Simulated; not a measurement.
C$_{2}$H$_{6}$AlF···H$_{2}$

Input

```
crystal:
  periodic: [false, false, false]
  atoms:
    - { symbol: Al, position_ang: [0.007452, -0.158073, -0.086916] }
    - { symbol: F, position_ang: [-0.005518, -0.346903, 1.583994] }
    - { symbol: C, position_ang: [1.748421, -0.084684, -0.969534] }
    - { symbol: H, position_ang: [2.156627, -1.086039, -1.160579] }
    - { symbol: H, position_ang: [1.684164, 0.42017, -1.941863] }
    - { symbol: H, position_ang: [2.494751, 0.444557, -0.365767] }
    - { symbol: C, position_ang: [-1.735599, -0.077864, -0.964008] }
    - { symbol: H, position_ang: [-2.366385, -0.943678, -0.725793] }
    - { symbol: H, position_ang: [-2.299339, 0.805268, -0.636711] }
    - { symbol: H, position_ang: [-1.649688, -0.02413, -2.055944] }
    - { symbol: H, position_ang: [0.063893, 2.360238, 1.047501] }
    - { symbol: H, position_ang: [0.047021, 1.774038, 1.445321] }
basis:
  gaussian: { orbitals: "6-31G*" }
hamiltonian:
  xc: pbe0
relax:
  f_tol: 0.03
  max_steps: 50
output:
  orbitals: {}
```

Command:

```sh
dft run input.yaml --threads 1 --pin off --max-ram 2048MiB --backend cpu --events-out ev --progress --plain --runs-dir out
```

The fields are those of the run's last geometry, not of the input's.

All numbers below come from an electronic-structure code, RKS PBE0/6-31G*.

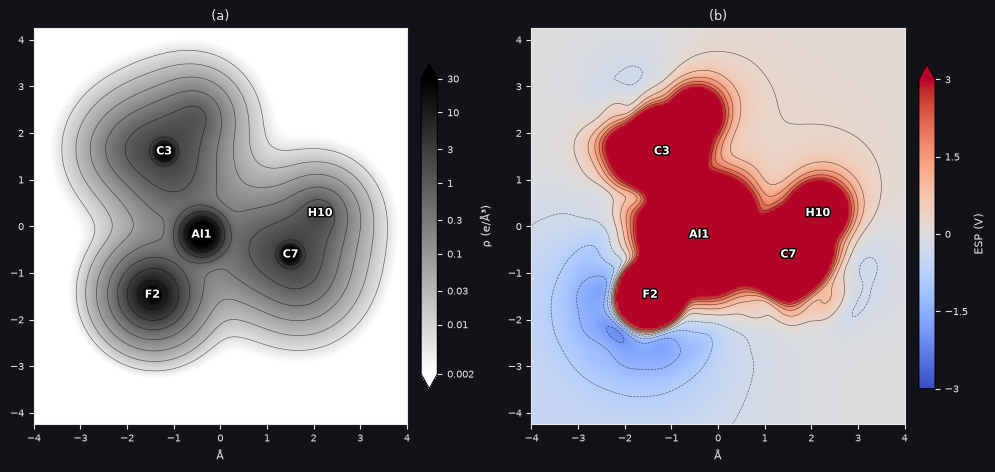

Figure 1. (a) total electron density; (b) molecular electrostatic potential on the plane of atoms F2, Al1 and C7.

Q: Read the bonding off the picture.

A: The plane passes through Al, F, C and H nuclei. Al–F (1.67 Å): ρ at the midpoint is about 0.79 e/Å³. C–Al (1.95 Å): ρ at the midpoint is about 0.73 e/Å³. C–H (1.10 Å): ρ is about 1.9 e/Å³ halfway. Outside the dense part of the complex the potential is most negative (−2.0 V) near F2.

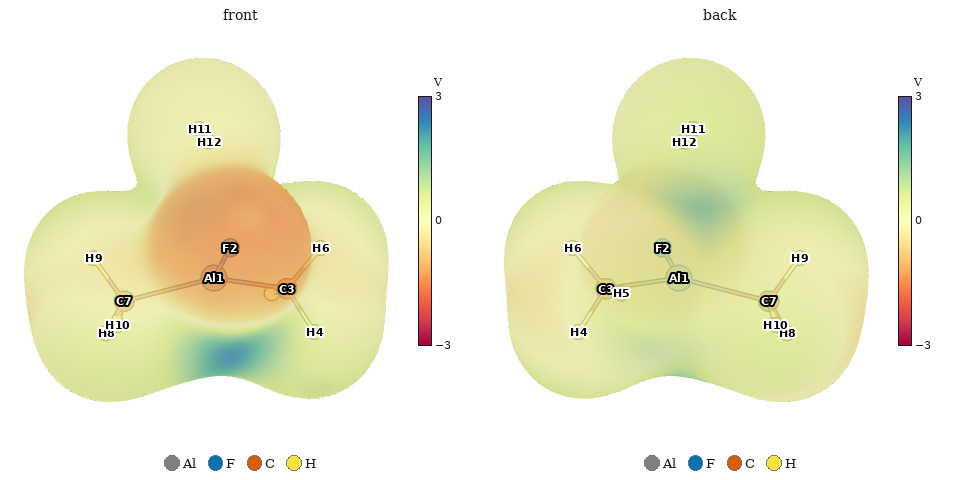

Figure 2. The molecular electrostatic potential painted on the density surface at 0.001 e/bohr³, seen from the front and from behind; red is negative and blue positive.

Q: Describe the electrostatic potential map.

A: The most negative region (about −1.4 V) lies over F2, the most positive (about +2.1 V) over Al1.

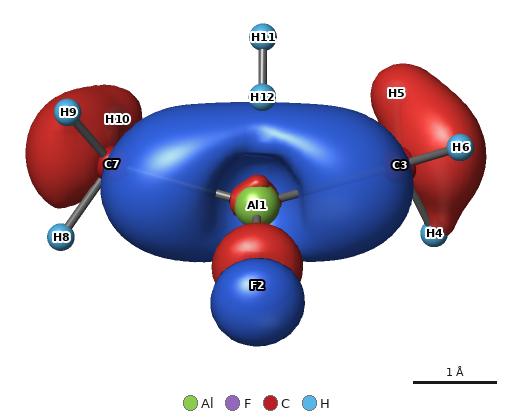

Figure 3. The HOMO−1 at ±0.15 Å⁻³ᐟ² (red and blue are the two phases), seen from one side.

Q: Where does this orbital lie, and at what energy?

A: By Hirshfeld shares it lies mainly on Al1 (about 25 %), C3 (about 25 %), C7 (about 20 %) and F2 (about 15 %). Its energy is −9.42 eV.

The PBE0/6-31G* relaxation behind this (12 atoms in its input) took 25 s on one thread of Arm Neoverse V1, with a peak memory of 0.16 GiB. The host was shared with other jobs. The program was a development build.
